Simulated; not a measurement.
Single-point calculation of PtHSe2 (part 1 of 2)

PtHSe2 (slab, 4 atoms in the cell), computed with DFT, PBE, dispersion d3bj, plane waves, PAW, PAW set soft_1, spin-polarised.

Figures and captions count atoms from 1; the log counts them from 0 in places.

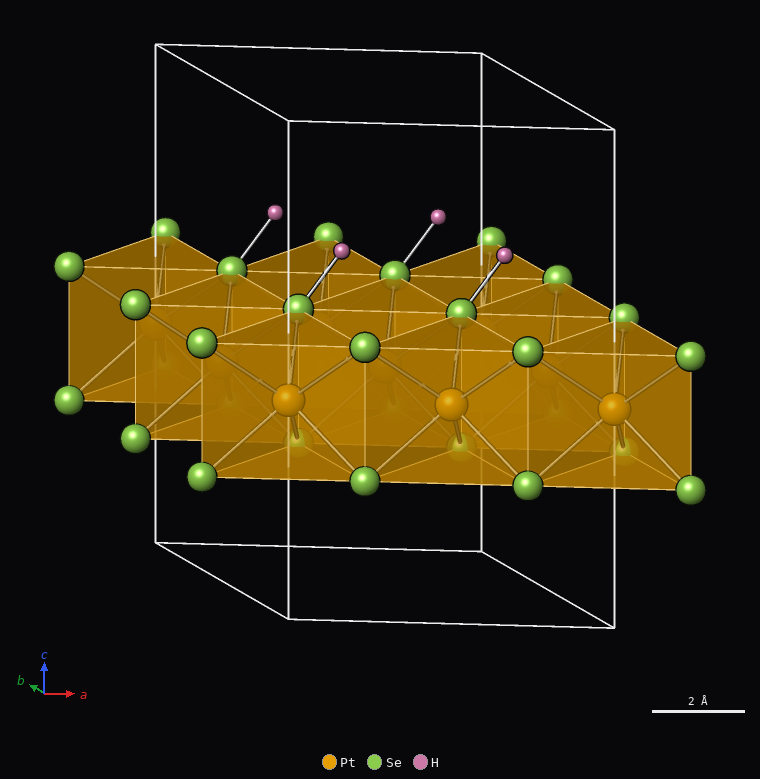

Fig. 1: The structure (polyhedral view of the 2 × 2 repeat of the cell, with the vacuum cut short, seen slightly off an axis; polyhedra are completed across the faces of the cell).

Input:
```yaml
crystal:
  lattice:
    - [3.5659184011, 0.0, 0.0]
    - [-1.7829592006, 3.0881759232, 0.0]
    - [0.0, 0.0, 18.5146309932]
  atoms:
    - { symbol: Pt, position: [0.0, 0.0, 0.297457481] }
    - { symbol: Se, position: [0.3333333333, 0.6666666667, 0.3788696084] }
    - { symbol: Se, position: [0.3333333333, 0.6666666667, 0.2160453536] }
    - { symbol: H, position: [0.6666666667, 0.8333333334, 0.4436614315], spin: 1.0 }
kpoints:
  mp_grid: { grid: [9, 9, 1] }
hamiltonian:
  xc: pbe
  pseudopotentials: { kind: paw, paw: { folder: soft_1 } }
  dispersion: d3bj
scf:
  occupations: { method: gaussian, width: 0.1 }
output:
  forces: true
  eigenvalues: true
magnetization:
  spin_polarized: true
efield:
  axis: 3
  dipole_correction: true
  ramp_width: 0.04
accuracy: medium
```

Hardware: 2 threads of Arm Neoverse V2, 24 GiB of memory available, shared host.

Command:
```bash
dft run input.yaml --threads 2 --pin off --max-ram 6144MiB --backend cpu --events-out ev --progress --plain --runs-dir out
```

Output:
```
Engine: dft, aarch64-unknown-linux-gnu
Pseudopotentials: kind: paw
Pseudopotential: Pt, paw, valence charge 18, recommended cutoff 420 eV (normal), [file]
Pseudopotential: Se, paw, valence charge 16, recommended cutoff 420 eV (normal), [file]
Pseudopotential: H, paw, valence charge 1, recommended cutoff 420 eV (normal), [file]
Functional definition: PBE
  parameter kappa = 0.804
  parameter beta = 0.06672455060314922
  exchange = pbe_x(kappa = kappa, mu = beta*pi^2/3)
  correlation = pbe_c(beta = beta)
Crystal: 4 atoms, lattice volume = 203.887 Å³
Basis set: ecut = 420 eV, 3943 PW (Γ), exchange–correlation on 48×48×250 points (8 copies of the dense FFT grid, shifted against one another)
Bands: 32, of which v1, the nominal top of the filled ones, is band 26 counted from 1 (25 counted from 0)
Symmetry: 2 space group operations
k-points: 25 of 81 (time reversal used)
Non-local potential: Pt, projectors of the file, l = 0: 3, l = 1: 2, l = 2: 2, l = 3: 1
Non-local potential: Se, projectors of the file, l = 0: 2, l = 1: 2, l = 2: 3, l = 3: 1
Non-local potential: H, projectors of the file, l = 0: 2, l = 1: 1
PAW form: soft (Blöchl's): semilocal exchange-correlation on the pseudo side does not see the compensation charge
PAW one-centre angular grid: Pt, 590 points (default); XC on 64 Gauss nodes
PAW one-centre angular grid: Se, 590 points (default); XC on 64 Gauss nodes
PAW one-centre angular grid: H, 110 points (default); XC on 64 Gauss nodes
Initial density: superposition of atomic densities (neutral atoms: chi_scale 0, normalization atom)
Starting moments: Σ|m| = 1 μB on 1 of 4 sites
Initial wavefunctions: pseudopotential atomic-orbital guess
Functional: x = pbe(κ = 0.804, μ = 0.2195149727645171), c = pbe(β = 0.06672455060314922)
SCF iter   1: F=—  HF=-23478.381866 eV  |F-HF|=—  |Δ(HF+E_count)|=         —  Δρ=2.17e-2 (↑1.68e-2 ↓2.17e-2)  dr2=2.52e0  dr2_m=1.62e-1  M=0.352 μB ∫|m|=0.543 μB  β_m=0.30  ethr=3.10e-3  p=-0.000 e·Å  D=-2.55e-5 V/Å  ΔV_dip=0.00 eV  dr2_dipole=3.80e-2  V_vac-E_F(+/−)=4.66/4.66 eV  ⟨swp⟩=7.4  Hψ=7409  notcnv=0
efield: sawtooth ramp at fractional position 0.8099 (placed from the atoms, in the widest stretch of the axis that holds none; the zero of the levels goes with the place), width 0.0400; the density the first Hamiltonian is built on has a dipole p = -0.000 e·Å; the dipole correction subtracts the counter field D = -2.55e-5 V/Å, which shifts the + side's vacuum level by +0.00 eV against the − side's; the planar-averaged density in the ramp window peaks in size at 2.5e-5 e/Å³
preconditioner: auto → LDOS  [metal: Δε(μ)=0.063 eV  Ē_g=9.678 eV  σ=0.100 eV  W_gap=0.34  n_scr=42 (ndim 8)  ℏωp=12.5 eV  f_vac=0.632  D(μ)=2.21/eV (n_scr^D=8)]
spin=Collinear: LDOS preconditioning applied to the charge; magnetization (m = ρ↑ − ρ↓) channel mixes plain (no charge-response kernel on spin).
SCF iter   2: F=—  HF=-23478.439085 eV  |F-HF|=—  |Δ(HF+E_count)|=   5.72e-2  Δρ=1.67e-2 (↑1.17e-2 ↓1.67e-2)  dr2=1.40e0  dr2_m=1.15e-1  M=0.276 μB ∫|m|=0.431 μB  β_m=0.30  ethr=3.10e-3  p=0.018 e·Å  D=1.59e-2 V/Å  ΔV_dip=-0.29 eV  dr2_dipole=4.14e-3  V_vac-E_F(+/−)=4.44/4.73 eV  ⟨swp⟩=2.4  Hψ=2497  notcnv=0  defer=73  κ⁻¹=1.0e0(r=1)
SCF iter   3: F=—  HF=-23478.400843 eV  |F-HF|=—  |Δ(HF+E_count)|=   3.82e-2  Δρ=9.87e-3 (↑5.56e-3 ↓9.87e-3)  dr2=3.05e-1  dr2_m=8.06e-2  M=0.231 μB ∫|m|=0.353 μB  β_m=0.30  ethr=2.75e-3  p=0.046 e·Å  D=4.07e-2 V/Å  ΔV_dip=-0.75 eV  dr2_dipole=1.63e-3  V_vac-E_F(+/−)=4.06/4.81 eV  ⟨swp⟩=2.3  Hψ=2043  notcnv=0  defer=75  κ⁻¹=3.5e-2(r=2)
SCF iter   4: F=—  HF=-23478.451361 eV  |F-HF|=—  |Δ(HF+E_count)|=   5.05e-2  Δρ=6.77e-3 (↑4.67e-3 ↓6.77e-3)  dr2=7.81e-2  dr2_m=5.31e-2  M=0.203 μB ∫|m|=0.302 μB  β_m=0.30  ethr=5.98e-4  p=0.055 e·Å  D=4.87e-2 V/Å  ΔV_dip=-0.90 eV  dr2_dipole=1.91e-3  V_vac-E_F(+/−)=4.00/4.90 eV  ⟨swp⟩=2.0  Hψ=2163  notcnv=0  defer=80  κ⁻¹=7.2e-3(r=3)
SCF iter   5: F=—  HF=-23478.492486 eV  |F-HF|=—  |Δ(HF+E_count)|=   4.11e-2  Δρ=4.92e-3 (↑4.25e-3 ↓4.92e-3)  dr2=2.07e-2  dr2_m=3.46e-2  M=0.184 μB ∫|m|=0.266 μB  β_m=0.30  ethr=1.53e-4  p=0.056 e·Å  D=4.94e-2 V/Å  ΔV_dip=-0.91 eV  dr2_dipole=6.90e-4  V_vac-E_F(+/−)=4.06/4.97 eV  ⟨swp⟩=1.9  Hψ=2148  notcnv=0  defer=83  κ⁻¹=1.2e-3(r=4)
SCF iter   6: F=—  HF=-23478.520868 eV  |F-HF|=—  |Δ(HF+E_count)|=   2.84e-2  Δρ=3.57e-3 (↑3.40e-3 ↓3.57e-3)  dr2=2.14e-3  dr2_m=2.24e-2  M=0.171 μB ∫|m|=0.239 μB  β_m=0.30  ethr=4.05e-5  p=0.050 e·Å  D=4.47e-2 V/Å  ΔV_dip=-0.83 eV  dr2_dipole=5.45e-5  V_vac-E_F(+/−)=4.20/5.03 eV  ⟨swp⟩=2.1  Hψ=2297  notcnv=0  defer=83  κ⁻¹=5.1e-5(r=5)
SCF iter   7: F=—  HF=-23478.538115 eV  |F-HF|=—  |Δ(HF+E_count)|=   1.72e-2  Δρ=2.89e-3 (↑2.69e-3 ↓2.89e-3)  dr2=4.69e-4  dr2_m=1.45e-2  M=0.156 μB ∫|m|=0.213 μB  β_m=0.30  ethr=4.20e-6  p=0.048 e·Å  D=4.26e-2 V/Å  ΔV_dip=-0.79 eV  dr2_dipole=3.12e-5  V_vac-E_F(+/−)=4.26/5.05 eV  ⟨swp⟩=2.0  Hψ=2395  notcnv=0  defer=81  κ⁻¹=1.3e-5(r=6)
SCF iter   8: F=—  HF=-23478.549203 eV  |F-HF|=—  |Δ(HF+E_count)|=   1.11e-2  Δρ=2.42e-3 (↑2.08e-3 ↓2.42e-3)  dr2=7.20e-4  dr2_m=9.45e-3  M=0.142 μB ∫|m|=0.191 μB  β_m=0.30  ethr=9.19e-7  p=0.047 e·Å  D=4.21e-2 V/Å  ΔV_dip=-0.78 eV  dr2_dipole=7.66e-5  V_vac-E_F(+/−)=4.27/5.05 eV  ⟨swp⟩=2.5  Hψ=2233  notcnv=0  defer=80  κ⁻¹=9.6e-6(r=7)
SCF iter   9: F=—  HF=-23478.556224 eV  |F-HF|=—  |Δ(HF+E_count)|=   7.02e-3  Δρ=1.91e-3 (↑1.73e-3 ↓1.91e-3)  dr2=1.38e-4  dr2_m=6.18e-3  M=0.132 μB ∫|m|=0.173 μB  β_m=0.79  ethr=9.19e-7  p=0.046 e·Å  D=4.08e-2 V/Å  ΔV_dip=-0.76 eV  dr2_dipole=1.32e-5  V_vac-E_F(+/−)=4.30/5.06 eV  ⟨swp⟩=2.2  Hψ=2122  notcnv=0  defer=80
Mixer restart at iter 9: flushing history
spin-set hold released at iteration 9 (site moments contracting): the magnetisation degrees of freedom join the quasi-Newton model from the next iteration; the mixer history was flushed
SCF iter  10: F=—  HF=-23478.565989 eV  |F-HF|=—  |Δ(HF+E_count)|=   9.77e-3  Δρ=1.07e-3 (↑8.12e-4 ↓1.07e-3)  dr2=3.23e-4  dr2_m=1.64e-3  M=0.104 μB ∫|m|=0.129 μB  β_m=0.46  ethr=2.71e-7  p=0.046 e·Å  D=4.07e-2 V/Å  ΔV_dip=-0.75 eV  dr2_dipole=4.57e-5  V_vac-E_F(+/−)=4.31/5.06 eV  ⟨swp⟩=3.0  Hψ=2610  notcnv=0  defer=80
density mixer auto → msr1: a metal under ldos (density of states about μ 1.17 of a free-electron gas's, 42 screened modes)
SCF iter  11: F=—  HF=-23478.569761 eV  |F-HF|=—  |Δ(HF+E_count)|=   3.77e-3  Δρ=3.23e-4 (↑2.98e-4 ↓3.23e-4)  dr2=1.54e-4  dr2_m=1.62e-4  M=0.068 μB ∫|m|=0.076 μB  β_m=0.73  ethr=2.71e-7  p=0.045 e·Å  D=4.02e-2 V/Å  ΔV_dip=-0.75 eV  dr2_dipole=1.97e-5  V_vac-E_F(+/−)=4.32/5.07 eV  ⟨swp⟩=3.0  Hψ=2930  notcnv=0  defer=80
SCF iter  12: F=—  HF=-23478.570323 eV  |F-HF|=—  |Δ(HF+E_count)|=   5.62e-4  Δρ=1.74e-4 (↑1.57e-4 ↓1.74e-4)  dr2=3.56e-5  dr2_m=4.62e-5  M=0.044 μB ∫|m|=0.046 μB  β_m=0.86  ethr=2.71e-7  p=0.045 e·Å  D=3.99e-2 V/Å  ΔV_dip=-0.74 eV  dr2_dipole=3.58e-6  V_vac-E_F(+/−)=4.33/5.07 eV  ⟨swp⟩=2.1  Hψ=2394  notcnv=0  defer=80
SCF iter  13: F=—  HF=-23478.570388 eV  |F-HF|=—  |Δ(HF+E_count)|=   6.49e-5  Δρ=9.16e-5 (↑9.16e-5 ↓8.16e-5)  dr2=2.51e-6  dr2_m=1.34e-5  M=0.023 μB ∫|m|=0.024 μB  β_m=0.93  ethr=6.98e-8  p=0.045 e·Å  D=3.97e-2 V/Å  ΔV_dip=-0.73 eV  dr2_dipole=9.49e-8  V_vac-E_F(+/−)=4.34/5.07 eV  ⟨swp⟩=2.2  Hψ=2866  notcnv=0  defer=82
SCF iter  14: F=—  HF=-23478.570422 eV  |F-HF|=—  |Δ(HF+E_count)|=   3.43e-5  Δρ=3.62e-5 (↑2.62e-5 ↓3.62e-5)  dr2=5.35e-6  dr2_m=9.42e-7  M=0.005 μB ∫|m|=0.005 μB  β_m=0.85  ethr=4.92e-9  p=0.045 e·Å  D=3.96e-2 V/Å  ΔV_dip=-0.73 eV  dr2_dipole=8.30e-7  V_vac-E_F(+/−)=4.34/5.07 eV  ⟨swp⟩=3.0  Hψ=3271  notcnv=0  defer=82
SCF iter  15: F=—  HF=-23478.570423 eV  |F-HF|=—  |Δ(HF+E_count)|=   5.24e-7  Δρ=1.62e-5 (↑1.19e-5 ↓1.62e-5)  dr2=2.23e-6  dr2_m=1.15e-7  M=0.002 μB ∫|m|=0.002 μB  β_m=0.92  ethr=4.92e-9  p=0.045 e·Å  D=3.96e-2 V/Å  ΔV_dip=-0.73 eV  dr2_dipole=2.77e-7  V_vac-E_F(+/−)=4.34/5.07 eV  ⟨swp⟩=2.0  Hψ=2655  notcnv=0  defer=82
SCF iter  16: F=—  HF=-23478.570423 eV  |F-HF|=—  |Δ(HF+E_count)|=   1.65e-8  Δρ=6.69e-6 (↑5.79e-6 ↓6.69e-6)  dr2=4.82e-7  dr2_m=1.37e-8  M=0.001 μB ∫|m|=0.001 μB  β_m=0.90  ethr=4.38e-9  p=0.045 e·Å  D=3.97e-2 V/Å  ΔV_dip=-0.73 eV  dr2_dipole=1.02e-7  V_vac-E_F(+/−)=4.34/5.07 eV  ⟨swp⟩=2.0  Hψ=1936  notcnv=0  defer=82
SCF iter  17: F=—  HF=-23478.570423 eV  |F-HF|=—  |Δ(HF+E_count)|=   8.24e-8  Δρ=1.94e-6 (↑1.94e-6 ↓1.74e-6)  dr2=3.75e-8  dr2_m=1.41e-9  M=0.000 μB ∫|m|=0.000 μB  β_m=0.82  ethr=1.96e-10  p=0.045 e·Å  D=3.97e-2 V/Å  ΔV_dip=-0.73 eV  dr2_dipole=2.88e-9  V_vac-E_F(+/−)=4.34/5.07 eV  ⟨swp⟩=11.2  Hψ=8125  notcnv=0
SCF iter  18: F=—  HF=-23478.570423 eV  |F-HF|=—  |Δ(HF+E_count)|=   1.91e-8  Δρ=6.53e-7 (↑5.25e-7 ↓6.53e-7)  dr2=3.19e-9  dr2_m=3.01e-10  M=0.000 μB ∫|m|=0.000 μB  β_m=0.82  ethr=7.35e-11  p=0.045 e·Å  D=3.97e-2 V/Å  ΔV_dip=-0.74 eV  dr2_dipole=2.43e-10  V_vac-E_F(+/−)=4.34/5.07 eV  ⟨swp⟩=5.9  Hψ=5759  notcnv=0
SCF iter  19: F=-23478.570423 eV  HF=-23478.570423 eV  |F-HF|=7.82e-10  |Δ(HF+E_count)|=   4.53e-9  Δρ=2.28e-7 (↑2.04e-7 ↓2.28e-7)  dr2=5.51e-10  dr2_m=2.33e-11  M=0.000 μB ∫|m|=0.000 μB  ethr=6.26e-12  p=0.045 e·Å  D=3.97e-2 V/Å  ΔV_dip=-0.74 eV  dr2_dipole=6.26e-12  V_vac-E_F(+/−)=4.34/5.07 eV  ⟨swp⟩=5.1  Hψ=4685  notcnv=0
SCF 1 converged in 19 iterations: F = -23478.570423 eV  dr2 = 5.51e-10
  greatest PAW one-centre occupation: 1.000 electrons in one spin orbital (limit 2), on the Pt atom at site 0 (counted from 0), in its partial waves of l = 0
```

Time and hardware: the run behind this (4 atoms in its input) took 20 s of wall time on 2 threads of Arm Neoverse V2. The machine was shared with other jobs. The program was a development build.
